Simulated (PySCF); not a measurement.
**C₂H₈B₂FN (SMILES BN(C)CBF): density, localisation and related maps**

```xyz
14

B    -1.3324   -1.1560   -0.5832
N    -0.5225   -0.0817   -0.2943
C    -0.9730    1.1283    0.3532
C     0.9120   -0.0589   -0.5504
B     1.8511   -0.2592    0.7107
F     1.3409   -0.5284    1.8897
H    -2.4719   -1.1057   -0.3153
H    -0.8703   -2.0972   -1.1093
H    -0.4623    1.2718    1.3101
H    -2.0434    1.0734    0.5318
H    -0.7644    2.0009   -0.2769
H     1.1430   -0.8604   -1.2598
H     1.1695    0.8728   -1.0762
H     3.0230   -0.2002    0.6475
```

Geometry: GFN2-xTB.

The calculation used PySCF, CAM-B3LYP/def2-SVPD, SCF density, gas phase.

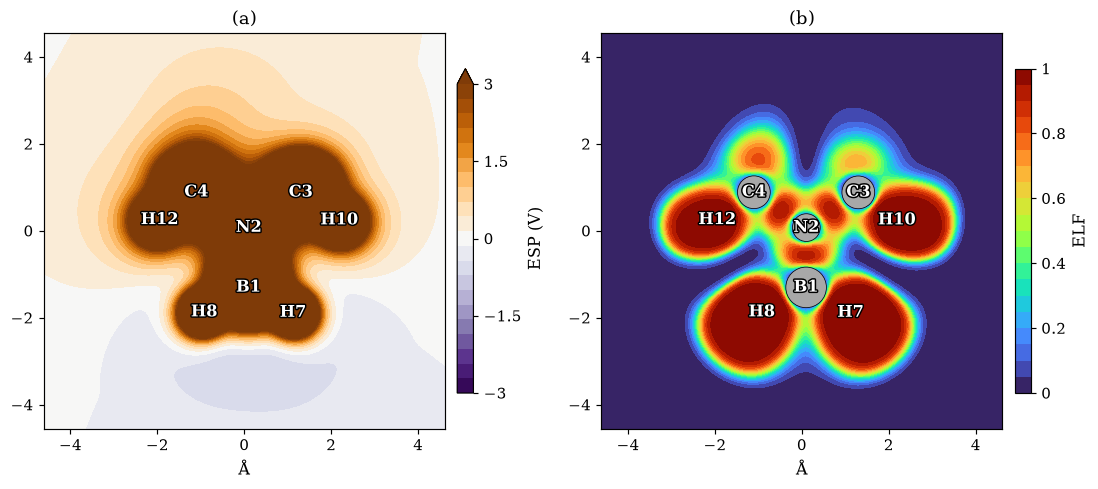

Figure 1. (a) molecular electrostatic potential; (b) ELF on the plane of atoms B1, N2 and C3. Grey discs cover the atomic cores in the ELF map.

> What do the fields say about this system?

- The section cuts through B, N, C and H sites.
- B–N (1.38 Å): the ELF peaks at about 0.95 between the atoms, as expected for a polar covalent bond.
- C–N (1.44 Å): the ELF peaks at about 0.95 between the atoms; a shared electron pair.
- C–H (1.09 Å): the ELF climbs to about 1 towards the hydrogen, as it does in any bond to H: an ordinary covalent bond to hydrogen.
- B–H (1.17 Å): the ELF climbs to about 1 towards the hydrogen (an ordinary covalent bond to hydrogen).
- In this plane, outside the dense part of the molecule, the potential is most negative (−0.6 V) near H7.

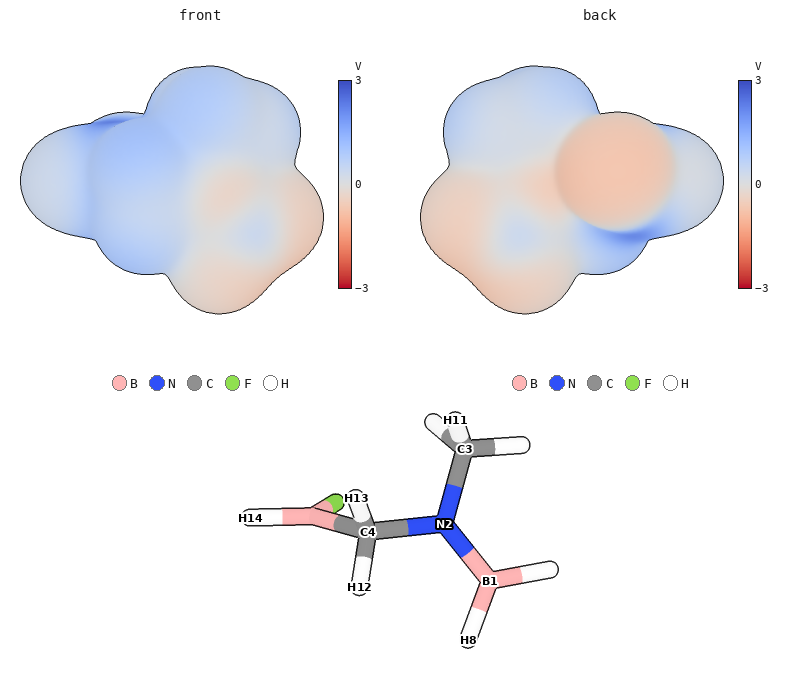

Figure 2. The molecular electrostatic potential painted on the density surface at 0.002 e/bohr³, seen from the front and from behind; the colour scale runs from red (negative) to blue (positive). The bare structure is drawn below in the same view.

> Which sites attract a positive test charge, and which a negative one?

A positive charge is drawn to the negative regions and a negative charge to the positive ones. The most negative region (about −0.7 V, or −16 kcal/mol for a unit charge) lies over F6, the most positive (about +2.0 V, or +46 kcal/mol for a unit charge) over B5.

> What dipole moment does the calculation give?

Its dipole moment is 2.15 D.

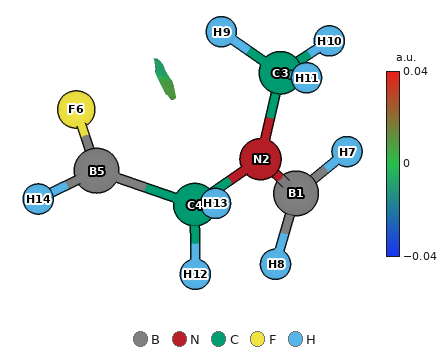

Figure 3. Non-covalent interaction (NCI) plot: the surface where the reduced density gradient is 0.4, for densities under 0.05 a.u., coloured by sign(λ₂)ρ; seen at a tilt.

> What holds or crowds the atoms apart from the covalent bonds?

Between H9 and C3 on one side and B5 and F6 on the other: a weak contact, attractive (blue-green) on one side and crowded (olive to red) on the other.

The TDDFT CAM-B3LYP/def2-SVPD run behind this (14 atoms in its input) took 60 s (wall time) on one thread of Arm Neoverse N1, with a peak memory of 0.81 GiB. The host was shared with other jobs.
